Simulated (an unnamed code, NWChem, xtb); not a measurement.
## Loss of H2O: C3H3NO → C3HN + H2O

Gas-phase species: C3H3NO (isoxazole) `c1cnoc1`, singlet; C3HN (cyanoacetylene) `C#CC#N`, singlet; H2O `O`, singlet. This is a balance of energies; it says nothing on the path, which may need atoms to shift.

Shapes, held fixed at every level: PBE0-D4/def2-TZVP. Programs: unnamed code, NWChem 7.3.0, xtb 6.7.1, xtb 6.7.1 later snapshot. A level may come from different programs for different species; with the same settings they agree closely. Electronic energies: no zero-point or thermal term.

| level | kind | ΔE (kJ/mol) |
| --- | --- | --- |
| GFN0-xTB | semi-empirical | +136.8 |
| HF/STO-3G | Hartree–Fock | +311.2 |
| HF/3-21G | Hartree–Fock | +21.3 |
| HF/def2-SVP | Hartree–Fock | +52.9 |
| B3LYP/6-31G* (Cartesian functions) | global hybrid | +140.2 |
| PBE0/def2-SVP | global hybrid | +163.3 |

PBE0/def2-SVP gives ΔE = +163.3 kJ/mol; the levels span +21.3 to +311.2. The median of the levels is +138.5. No measured value is set beside it here. PBE0/def2-SVP lies outside the range of the other correlated levels here, so it shouldn't be taken on trust. Rows in sets without polarisation functions are far from converged.

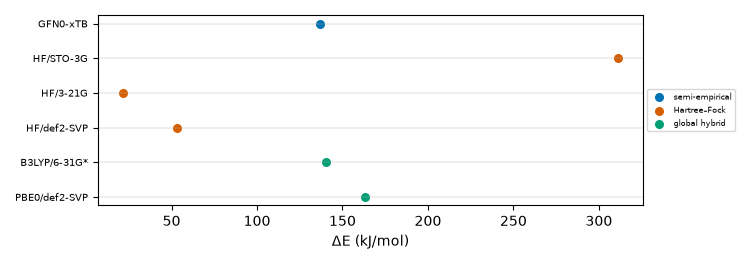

The values of the table, level by level.
